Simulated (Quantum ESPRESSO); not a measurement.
# Carriers in NaLaTe2 (invented, started as CuAu-ordered zincblende), part 2 of 7

How do electrons and holes move in NaLaTe2 (invented, started as CuAu-ordered zincblende)? Find the band edges, their curvature and the transport coefficients against doping.

Quantum ESPRESSO 7.5; DFT PBEsol, scalar-relativistic, plane waves, GBRV ultrasoft pseudopotentials.

So far, gap on the ground-state mesh (eV): step 2 (a first look on a coarse mesh) 1.87.

## 3. Relaxing the structure

Band edges move by tens of meV for each per cent of volume, so cell and ions are relaxed before anything is read from the bands.

relax.in

```
 &control
    calculation='vc-relax',
    prefix='x',
    outdir='./tmp',
    pseudo_dir='./pseudo',
    tprnfor=.true.,
    tstress=.true.,
    forc_conv_thr=2.0d-05,
    etot_conv_thr=1.0d-07,
    nstep=40,
 /
 &system
    ibrav=0,
    nat=4,
    ntyp=3,
    ecutwfc=45.0,
    ecutrho=270.0,
    occupations='fixed',
    nbnd=18,
 /
 &electrons
    conv_thr=1.0d-11,
    mixing_beta=0.7,
    electron_maxstep=100,
 /
 &ions
 /
 &cell
    press_conv_thr=0.1,
 /
ATOMIC_SPECIES
 Na     22.9898  Na.upf
 La    138.9055  La.upf
 Te    127.6000  Te.upf
CELL_PARAMETERS angstrom
     5.348050000    0.000000000    0.000000000
     0.000000000    5.348050000    0.000000000
     0.000000000    0.000000000    7.563290000
ATOMIC_POSITIONS crystal
 Na     0.000000000   0.000000000   0.000000000
 La     0.500000000   0.500000000   0.500000000
 Te     0.000000000   0.500000000   0.250000000
 Te     0.500000000   0.000000000   0.750000000
K_POINTS automatic
 6 6 4 0 0 0
```

Started as:

```
OMP_NUM_THREADS=1 mpirun -n 4 pw.x -nk 4 -in relax.in > relax.out
```

The program printed:

```text
[banner, memory and clock lines left out]
Program PWSCF v.7.5

     Message from routine setup:
     using ibrav=0 with symmetry is DISCOURAGED, use correct ibrav instead

     G-vector sticks info

     bravais-lattice index     =            0
     lattice parameter (alat)  =      10.1063  a.u.
     unit-cell volume          =    1459.8165 (a.u.)^3
     number of atoms/cell      =            4
     number of atomic types    =            3
     number of electrons       =        32.00
     number of Kohn-Sham states=           18
     kinetic-energy cutoff     =      45.0000  Ry
     charge density cutoff     =     270.0000  Ry
     scf convergence threshold =      1.0E-11
     mixing beta               =       0.7000
     number of iterations used =            8  plain     mixing
     energy convergence thresh.=      1.0E-07
     force convergence thresh. =      2.0E-05
     press convergence thresh. =      1.0E-01
     Exchange-correlation= SLA  PW   PSX  PSC
                           (   1   4  10   8   0   0   0)
     nstep                     =           40

     celldm(1)=  10.106350  celldm(2)=   0.000000  celldm(3)=   0.000000
     celldm(4)=   0.000000  celldm(5)=   0.000000  celldm(6)=   0.000000

     crystal axes: (cart. coord. in units of alat)
               a(1) = (   1.000000   0.000000   0.000000 )
               a(2) = (   0.000000   1.000000   0.000000 )
               a(3) = (   0.000000   0.000000   1.414215 )

     reciprocal axes: (cart. coord. in units 2 pi/alat)
               b(1) = (  1.000000  0.000000  0.000000 )
               b(2) = (  0.000000  1.000000  0.000000 )
               b(3) = (  0.000000  0.000000  0.707106 )

     PseudoPot. # 1 for Na read from file:
     ./pseudo/Na.upf
     Pseudo is Ultrasoft, Zval =  9.0
     Using radial grid of  819 points,  5 beta functions with:
                l(1) =   0
                l(2) =   0
                l(3) =   1
                l(4) =   1
                l(5) =   2
     Q(r) pseudized with  8 coefficients,  rinner =    1.250   1.250   1.250
                                                       1.250   1.250

     PseudoPot. # 2 for La read from file:
     ./pseudo/La.upf
     Pseudo is Ultrasoft + core correction, Zval = 11.0
     Using radial grid of  995 points,  8 beta functions with:
                l(1) =   0
                l(2) =   0
                l(3) =   1
                l(4) =   1
                l(5) =   2
                l(6) =   2
                l(7) =   3
                l(8) =   3
     Q(r) pseudized with  8 coefficients,  rinner =    1.700   1.700   1.700
                                                       1.700   1.700   1.700
                                                       1.700

     PseudoPot. # 3 for Te read from file:
     ./pseudo/Te.upf
     Pseudo is Ultrasoft + core correction, Zval =  6.0
     Using radial grid of  891 points,  5 beta functions with:
                l(1) =   0
                l(2) =   0
                l(3) =   1
[...]
Q(r) pseudized with  6 coefficients,  rinner =    1.800   1.800   1.800
                                                       1.800   1.800

     atomic species   valence    mass     pseudopotential
     Na                9.00    22.98980     Na( 1.00)
     La               11.00   138.90550     La( 1.00)
     Te                6.00   127.60000     Te( 1.00)

      8 Sym. Ops. (no inversion) found

   Cartesian axes

     site n.     atom                  positions (alat units)
         1        Na     tau(   1) = (   0.0000000   0.0000000   0.0000000  )
         2        La     tau(   2) = (   0.5000000   0.5000000   0.7071073  )
         3        Te     tau(   3) = (   0.0000000   0.5000000   0.3535536  )
         4        Te     tau(   4) = (   0.5000000   0.0000000   1.0606609  )

     number of k points=    30
                       cart. coord. in units 2pi/alat
        k(    1) = (   0.0000000   0.0000000   0.0000000), wk =   0.0138889
        k(    2) = (   0.0000000   0.0000000   0.1767766), wk =   0.0277778
        k(    3) = (   0.0000000   0.0000000  -0.3535531), wk =   0.0138889
        k(    4) = (   0.0000000   0.1666667   0.0000000), wk =   0.0555556
        k(    5) = (   0.0000000   0.1666667   0.1767766), wk =   0.1111111
        k(    6) = (   0.0000000   0.1666667  -0.3535531), wk =   0.0555556
        k(    7) = (   0.0000000   0.3333333   0.0000000), wk =   0.0555556
        k(    8) = (   0.0000000   0.3333333   0.1767766), wk =   0.1111111
        k(    9) = (   0.0000000   0.3333333  -0.3535531), wk =   0.0555556
        k(   10) = (   0.0000000  -0.5000000   0.0000000), wk =   0.0277778
        k(   11) = (   0.0000000  -0.5000000   0.1767766), wk =   0.0555556
        k(   12) = (   0.0000000  -0.5000000  -0.3535531), wk =   0.0277778
        k(   13) = (   0.1666667   0.1666667   0.0000000), wk =   0.0555556
        k(   14) = (   0.1666667   0.1666667   0.1767766), wk =   0.1111111
        k(   15) = (   0.1666667   0.1666667  -0.3535531), wk =   0.0555556
        k(   16) = (   0.1666667   0.3333333   0.0000000), wk =   0.1111111
[...]
Dense  grid:   109507 G-vectors     FFT dimensions: (  54,  54,  75)

     Smooth grid:    59589 G-vectors     FFT dimensions: (  45,  45,  64)

     Initial potential from superposition of free atoms

     starting charge      31.9638, renormalised to      32.0000

     negative rho (up, down):  7.705E-02 0.000E+00
     Starting wfcs are   33 randomized atomic wfcs

     per-process dynamical memory:   106.5 Mb

     Self-consistent Calculation

     iteration #  1     ecut=    45.00 Ry     beta= 0.70
     Davidson diagonalization with overlap
     ethr =  1.00E-02,  avg # of iterations =  1.0

     Threshold (ethr) on eigenvalues was too large:
     Diagonalizing with lowered threshold

     Davidson diagonalization with overlap
     ethr =  5.05E-04,  avg # of iterations =  1.8

     negative rho (up, down):  6.562E-02 0.000E+00

     total energy              =    -250.44594003 Ry
     estimated scf accuracy    <       0.15971440 Ry

     iteration #  2     ecut=    45.00 Ry     beta= 0.70
     Davidson diagonalization with overlap
     ethr =  4.99E-04,  avg # of iterations =  3.8

     negative rho (up, down):  5.731E-02 0.000E+00

     total energy              =    -250.47651051 Ry
     estimated scf accuracy    <       0.05546436 Ry

     iteration #  3     ecut=    45.00 Ry     beta= 0.70
     Davidson diagonalization with overlap
     ethr =  1.73E-04,  avg # of iterations =  4.6

     negative rho (up, down):  5.833E-02 0.000E+00

[...]
k(   29) = (  -0.5357769  -0.5357769   0.1849652), wk =   0.0277778
        k(   30) = (  -0.5357769  -0.5357769  -0.3699304), wk =   0.0138889

     Dense  grid:    91059 G-vectors     FFT dimensions: (  50,  50,  72)

     Smooth grid:    49603 G-vectors     FFT dimensions: (  45,  45,  60)

     Initial potential from superposition of free atoms

     starting charge      31.9638, renormalised to      32.0000

[...]
Starting wfcs are   33 randomized atomic wfcs

     per-process dynamical memory:   114.9 Mb

     Self-consistent Calculation

[...]
c_bands:  1 eigenvalues not converged
     c_bands:  2 eigenvalues not converged
     c_bands:  2 eigenvalues not converged
[...]
c_bands:  1 eigenvalues not converged
     c_bands:  1 eigenvalues not converged
[...]
c_bands:  1 eigenvalues not converged
     c_bands:  1 eigenvalues not converged
     c_bands:  1 eigenvalues not converged
[...]
c_bands:  1 eigenvalues not converged
[...]
total energy              =    -250.52781525 Ry
[...]
iteration # 13     ecut=    45.00 Ry     beta= 0.70
     Davidson diagonalization with overlap
     ethr =  6.74E-11,  avg # of iterations =  5.0

[...]
total energy              =    -250.52781527 Ry
     estimated scf accuracy    <       0.00000002 Ry

     iteration # 14     ecut=    45.00 Ry     beta= 0.70
     Davidson diagonalization with overlap
     ethr =  5.78E-11,  avg # of iterations =  3.9

[...]
total energy              =    -250.52781527 Ry
     estimated scf accuracy    <          2.4E-10 Ry

     iteration # 15     ecut=    45.00 Ry     beta= 0.70
     Davidson diagonalization with overlap
     ethr =  7.59E-13,  avg # of iterations =  7.4

     negative rho (up, down):  5.522E-02 0.000E+00

     total energy              =    -250.52781527 Ry
     estimated scf accuracy    <          2.3E-09 Ry

     iteration # 16     ecut=    45.00 Ry     beta= 0.70
     Davidson diagonalization with overlap
     ethr =  7.59E-13,  avg # of iterations =  5.4

     negative rho (up, down):  5.522E-02 0.000E+00

     total energy              =    -250.52781527 Ry
     estimated scf accuracy    <          5.0E-11 Ry

     iteration # 17     ecut=    45.00 Ry     beta= 0.70
     Davidson diagonalization with overlap
     ethr =  1.57E-13,  avg # of iterations =  2.0

     negative rho (up, down):  5.522E-02 0.000E+00

     total energy              =    -250.52781527 Ry
     estimated scf accuracy    <          4.5E-11 Ry

     iteration # 18     ecut=    45.00 Ry     beta= 0.70
     Davidson diagonalization with overlap
     ethr =  1.40E-13,  avg # of iterations =  2.7

     negative rho (up, down):  5.522E-02 0.000E+00

     total energy              =    -250.52781527 Ry
     estimated scf accuracy    <          3.0E-12 Ry

     iteration # 19     ecut=    45.00 Ry     beta= 0.70
     Davidson diagonalization with overlap
     ethr =  1.00E-13,  avg # of iterations =  1.6

     negative rho (up, down):  5.522E-02 0.000E+00

     total energy              =    -250.52781527 Ry
     estimated scf accuracy    <          2.5E-13 Ry

     iteration # 20     ecut=    45.00 Ry     beta= 0.70
     Davidson diagonalization with overlap
     ethr =  1.00E-13,  avg # of iterations =  1.0

     negative rho (up, down):  5.522E-02 0.000E+00

     End of self-consistent calculation

[...]
k = 0.0000 0.0000-0.3699 (  6214 PWs)   bands (ev):

[...]
k = 0.0000 0.1786-0.3699 (  6162 PWs)   bands (ev):

[...]
k = 0.0000 0.3572 0.0000 (  6192 PWs)   bands (ev):

[...]
k = 0.0000 0.3572 0.1850 (  6188 PWs)   bands (ev):

[...]
k = 0.0000 0.3572-0.3699 (  6182 PWs)   bands (ev):

[...]
k =-0.0000-0.5358 0.0000 (  6180 PWs)   bands (ev):

[...]
k =-0.0000-0.5358 0.1850 (  6204 PWs)   bands (ev):

[...]
k =-0.0000-0.5358-0.3699 (  6216 PWs)   bands (ev):

[...]
k = 0.1786 0.1786 0.0000 (  6192 PWs)   bands (ev):

[...]
k = 0.1786 0.1786 0.1850 (  6178 PWs)   bands (ev):

[...]
k = 0.1786 0.1786-0.3699 (  6170 PWs)   bands (ev):

[...]
k = 0.1786 0.3572 0.0000 (  6192 PWs)   bands (ev):

[...]
k = 0.1786 0.3572 0.1850 (  6196 PWs)   bands (ev):

[...]
k = 0.1786 0.3572-0.3699 (  6190 PWs)   bands (ev):

[...]
k = 0.1786-0.5358 0.0000 (  6194 PWs)   bands (ev):

[...]
k = 0.1786-0.5358 0.1850 (  6210 PWs)   bands (ev):

[...]
k = 0.1786-0.5358-0.3699 (  6224 PWs)   bands (ev):

[...]
k = 0.3572 0.3572 0.0000 (  6216 PWs)   bands (ev):

[...]
k = 0.3572 0.3572 0.1850 (  6214 PWs)   bands (ev):

[...]
4.9381   5.0667

          k = 0.3572 0.3572-0.3699 (  6192 PWs)   bands (ev):

[...]
5.0769   5.1717

          k = 0.3572-0.5358 0.0000 (  6228 PWs)   bands (ev):

[...]
4.8597   4.9595

          k = 0.3572-0.5358 0.1850 (  6200 PWs)   bands (ev):

[...]
4.9642   4.9869

          k = 0.3572-0.5358-0.3699 (  6188 PWs)   bands (ev):

   -48.1524 -29.6302 -20.2446 -20.2443 -20.2364 -13.3898 -13.3723 -13.3298
    -6.4346  -6.4183   1.1584   1.1762   1.5707   1.6668   1.9516   2.1271
     5.0373   5.0941

          k =-0.5358-0.5358 0.0000 (  6220 PWs)   bands (ev):

   -48.1524 -29.6296 -20.2446 -20.2446 -20.2363 -13.3884 -13.3884 -13.3349
    -6.3972  -6.3972   0.7991   0.8774   2.0374   2.0742   2.0742   2.0973
     4.8787   4.8787

          k =-0.5358-0.5358 0.1850 (  6200 PWs)   bands (ev):

   -48.1524 -29.6296 -20.2446 -20.2446 -20.2363 -13.3884 -13.3884 -13.3351
    -6.3984  -6.3984   0.9134   1.0019   1.8084   1.9437   2.0811   2.0811
     4.9223   4.9225

          k =-0.5358-0.5358-0.3699 (  6208 PWs)   bands (ev):

   -48.1524 -29.6296 -20.2446 -20.2446 -20.2363 -13.3883 -13.3883 -13.3353
    -6.3995  -6.3995   1.1154   1.1905   1.5049   1.7253   2.0881   2.0881
     4.9775   4.9777

     highest occupied, lowest unoccupied level (ev):     2.5290    4.7072

!    total energy              =    -250.52781527 Ry
     estimated scf accuracy    <          6.1E-14 Ry

     The total energy is the sum of the following terms:
     one-electron contribution =    -118.13442355 Ry
     hartree contribution      =      66.63487809 Ry
     xc contribution           =     -91.69030729 Ry
     ewald contribution        =    -107.33796253 Ry

     convergence has been achieved in  20 iterations

     negative rho (up, down):  5.522E-02 0.000E+00

     Forces acting on atoms (cartesian axes, Ry/au):

     atom    1 type  1   force =     0.00000000    0.00000000    0.00000000
     atom    2 type  2   force =     0.00000000    0.00000000    0.00000000
     atom    3 type  3   force =     0.00000000    0.00000000   -0.00000635
     atom    4 type  3   force =     0.00000000    0.00000000    0.00000635

     Total force =     0.000009     Total SCF correction =     0.000000

     Computing stress (Cartesian axis) and pressure

     negative rho (up, down):  5.522E-02 0.000E+00
          total   stress  (Ry/bohr**3)                   (kbar)     P=       -0.01
  -0.00000008  -0.00000000   0.00000000           -0.01       -0.00        0.00
   0.00000000  -0.00000008   0.00000000            0.00       -0.01        0.00
   0.00000000   0.00000000  -0.00000001            0.00        0.00       -0.00

     XML data file, charge density, pseudopotentials, collected wavefunctions
```

The job ended after 14 min (4 MPI ranks of Arm Neoverse V2, shared host; peak memory 0.39 GiB).

Step by step (22 of 27):

```
step  energy less that of the first step (eV)  largest force (eV/Å)  volume (Å³)
   1                                   0.0000                0.7504       216.32
   2                                  -0.1015                0.6542       212.51
   3                                  -0.2317                0.4998       206.89
   5                                  -0.4635                0.1977       186.86
   6                                  -0.4657                0.2096       186.07
   7                                  -0.4701                0.2062       184.92
   8                                  -0.4757                0.1828       183.60
  10                                  -0.4868                0.0478       180.12
  11                                  -0.4873                0.0051       179.65
  12                                  -0.4873                0.0010       179.78
  13                                  -0.4873                0.0011       179.89
  15                                  -0.4873                0.0021       179.95
  16                                  -0.4873                0.0025       179.97
  17                                  -0.4873                0.0029       180.00
  18                                  -0.4874                0.0034       180.04
  20                                  -0.4874                0.0043       180.14
  21                                  -0.4875                0.0045       180.19
  22                                  -0.4875                0.0042       180.24
  23                                  -0.4875                0.0030       180.22
  25                                  -0.4876                0.0005       180.09
  26                                  -0.4876                0.0000       180.06
  27                                  -0.4858                0.0002       180.06
```

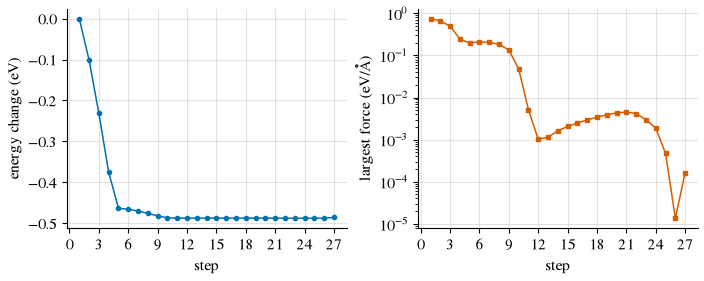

Energy and largest force along the relaxation.

```
conventional cell, symmetrised  before  after   change
                         a (Å)   5.348  4.991   -6.7 %
                         b (Å)   5.348  4.991   -6.7 %
                         c (Å)   7.563  7.228   -4.4 %
              volume (Å³/atom)   54.08  45.01  -16.8 %
```

The atoms that moved most (Å, as changes of fractional coordinates times the final cell):

```
atom     dx     dy      dz  length
 Te4  0.000  0.000  -0.027   0.027
 Te3  0.000  0.000   0.027   0.027
```

This step gave:

| Item | Value |
| --- | --- |
| free energy | -3408.6046 eV |
| energy per atom | -852.1511 eV |
| volume per atom | 45.01 Å³ |
| pressure | -6.67e-4 GPa |
| gap on the ground-state mesh | 2.178 eV |

The relaxation ends with a largest force of 1.6e-4 eV/Å.

(Continued in part 3 of 7.)

[Launcher and loader lines and one remark on files are left out of these logs.]

[Logs are printed without paths, hosts, clocks, repeated set-up lines and the standing remarks that a program may print on its own settings, such as how far it seeks lower states.]

[Hosts, paths, dates, database ids (printed as entryN), source tags and the programs' standing remarks are cut or masked in the printed files.]
